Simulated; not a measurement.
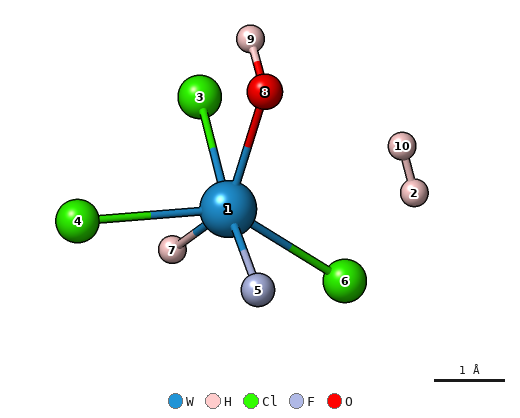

WH4OCl3F, before the relaxation. The picture is a ball-and-stick view, seen at a tilt.

The run was meant to prepare an end point of a later path (reaction) calculation, from a guessed geometry; whether the relaxed structure still is that end point isn't judged here.

The calculation used an electronic-structure code, RKS PBE-D4/def2-SVP.

Input file:
```yaml
crystal:
  periodic: [false, false, false]
  atoms:
    - { symbol: W, position_ang: [0.202413, 0.410406, -0.129909] }
    - { symbol: H, position_ang: [-0.128678, -0.430948, 2.657138] }
    - { symbol: Cl, position_ang: [2.485491, 0.101628, -0.953128] }
    - { symbol: Cl, position_ang: [-0.319926, 2.186973, -1.4729] }
    - { symbol: F, position_ang: [-1.507394, 0.636072, 0.639354] }
    - { symbol: Cl, position_ang: [-0.105074, -1.834725, 0.206212] }
    - { symbol: H, position_ang: [0.348835, -0.207939, -1.681612] }
    - { symbol: O, position_ang: [1.325547, 1.211421, 1.193576] }
    - { symbol: H, position_ang: [2.283831, 1.234242, 0.928108] }
    - { symbol: H, position_ang: [0.361453, 0.06907, 2.83156] }
basis:
  gaussian: { orbitals: def2-SVP }
hamiltonian:
  xc: pbe
  dispersion: d4
relax:
  f_tol: 0.03
  max_steps: 50
```

Command:
```bash
dft run input.yaml --threads 4 --pin off --max-ram 5120MiB --backend cpu --events-out ev --progress --plain --runs-dir out
```

Predict the outcome.

Answer. Over 19 accepted moves (20 points after the start) the energy falls by 23.1 kJ/mol. The largest force component goes from 1.3 to 0.028 eV/Å. The line search rejected the trial step at point 19 of the run, counted from 0. The forces were under the threshold at step 9 (counted from 0), but the run went on from there. H2 moves most after the best rigid fit: 0.98 Å. Largest moves by element: H 0.98 Å, F 0.54 Å, Cl 0.45 Å, O 0.30 Å, W 0.28 Å. Some distances before and after: W1–H2 2.930 → 4.014 Å, W1–H10 2.985 → 3.800 Å, H2–H10 0.722 → 0.768 Å, W1–O8 1.912 → 1.873 Å. Bond angles that change, for instance: Cl6–W1–O8 112.8° → 106.7°, Cl4–W1–O8 102.4° → 106.1°, Cl4–W1–Cl6 144.7° → 147.2°.

The structure at the end:

```xyz
10

W     0.1165    0.5425   -0.3612
H     0.3428   -0.9079    3.3751
Cl    2.4750    0.1591   -0.8983
Cl   -0.1698    2.2137   -1.8988
F    -1.6500    0.9102    0.2000
Cl   -0.3049   -1.6310    0.2191
H     0.4249   -0.2638   -1.8062
O     1.0725    1.3032    1.0590
H     2.0631    1.2270    0.9883
H     0.5764   -0.1769    3.3413
```

The end point in the same view:

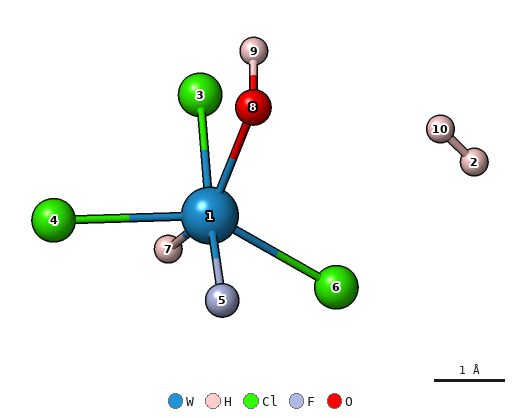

Limits of the set-up: the start holds two separate molecules, 2.2 Å apart at their closest, whose relative position is a soft coordinate.

Run time: the PBE-D4/def2-SVP relaxation behind this (10 atoms in its input) took 54 s of wall time on 4 threads of Arm Neoverse V2, with a peak memory of 0.21 GiB. The host was shared, so the time is rough. The program was a development build.
